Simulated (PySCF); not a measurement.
C2H10SSi3 (SMILES [SiH3]S[SiH]1C[SiH2]C1)

```yaml
atoms:
  - { symbol: Si, position_ang: [2.3188, -0.3319, 1.1793] }
  - { symbol: S, position_ang: [2.1964, 0.4629, -0.8111] }
  - { symbol: Si, position_ang: [0.0597, 0.5138, -1.1151] }
  - { symbol: C, position_ang: [-0.9293, 1.4458, 0.2135] }
  - { symbol: Si, position_ang: [-1.6993, -0.2242, 0.7167] }
  - { symbol: C, position_ang: [-0.8573, -1.1095, -0.7464] }
  - { symbol: H, position_ang: [3.7703, -0.3703, 1.5128] }
  - { symbol: H, position_ang: [1.6008, 0.5336, 2.1625] }
  - { symbol: H, position_ang: [1.7498, -1.7107, 1.2574] }
  - { symbol: H, position_ang: [-0.0846, 1.0296, -2.5087] }
  - { symbol: H, position_ang: [-1.6543, 2.1561, -0.2162] }
  - { symbol: H, position_ang: [-0.3446, 1.9784, 0.9779] }
  - { symbol: H, position_ang: [-3.1939, -0.2585, 0.6999] }
  - { symbol: H, position_ang: [-1.2108, -0.7121, 2.0432] }
  - { symbol: H, position_ang: [-1.5500, -1.3930, -1.5556] }
  - { symbol: H, position_ang: [-0.2388, -1.9870, -0.5076] }
```

Geometry: PBE0-D3(BJ)/def2-SVP.

Computed with PBE0/pcSseg-1, SCF density, gas phase, non-relativistic (PySCF 2.14.0).

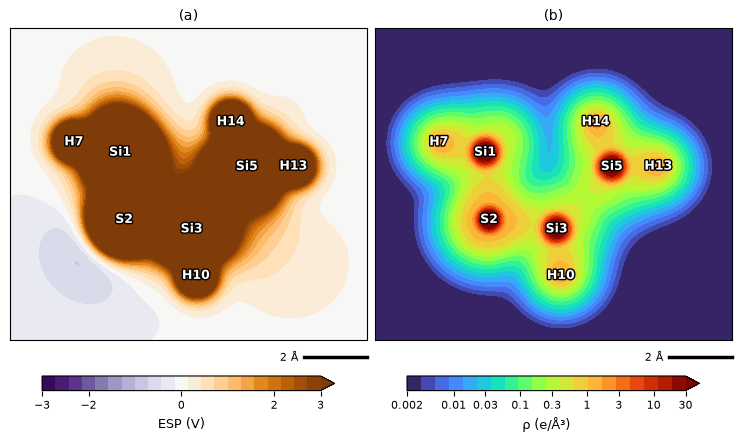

Figure 1. (a) molecular electrostatic potential; (b) electron density on the plane of atoms H13, Si5 and H14.

> What does the map show?

The plane passes through Si, S and H nuclei. Si–S (2.15 Å): ρ at the midpoint is about 0.82 e/Å³. Si–H (1.49 Å): the density is about 0.79 e/Å³ at the midpoint. In this plane, outside the dense part of the molecule, the potential is most negative (−0.7 V) near S2.

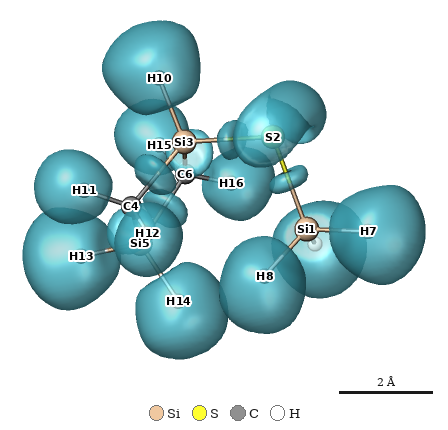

Figure 2. Isosurface of the electron localisation function at 0.85 (cyan), seen at a tilt. Only the valence region is drawn (cores and ρ < 0.01 e/Å³ removed).

> Where are the electrons localised?

At this value the surface marks out four regions between bonded C–Si atoms (shared pairs), two regions between bonded S–Si atoms (shared pairs), ten regions around hydrogen nuclei and one region wrapped around S (its lone pairs, merged into a ring or cap). Along the contacts the grid gives the following. C–Si (1.90 Å): the ELF peaks at about 0.95 between the atoms; a shared electron pair. Si–S (2.15 Å): the ELF peaks at about 0.90 between the atoms, as expected for a covalent bond.

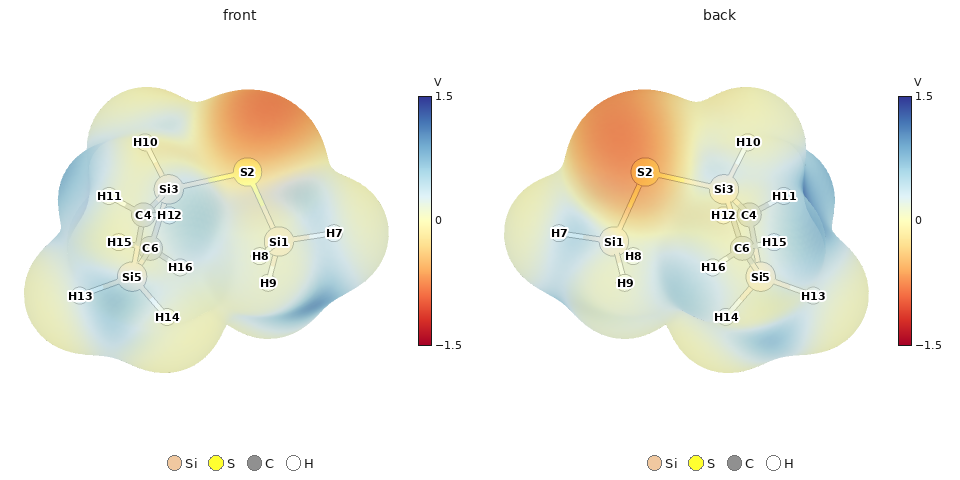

Figure 3. The electrostatic potential painted on the density surface at 0.001 e/bohr³, seen from the front and from behind; red is negative and blue positive.

> Describe the electrostatic potential map.

The most negative region (about −0.8 V) lies over S2, the most positive (about +1.1 V) over Si3 and Si5.

Cost: the PBE0/pcSseg-1 NMR shielding run behind this (16 atoms in its input) took 54 s of wall time on one thread of Intel Xeon at 2.7 GHz, with a peak memory of 0.87 GiB. The host was shared, so the time is rough.
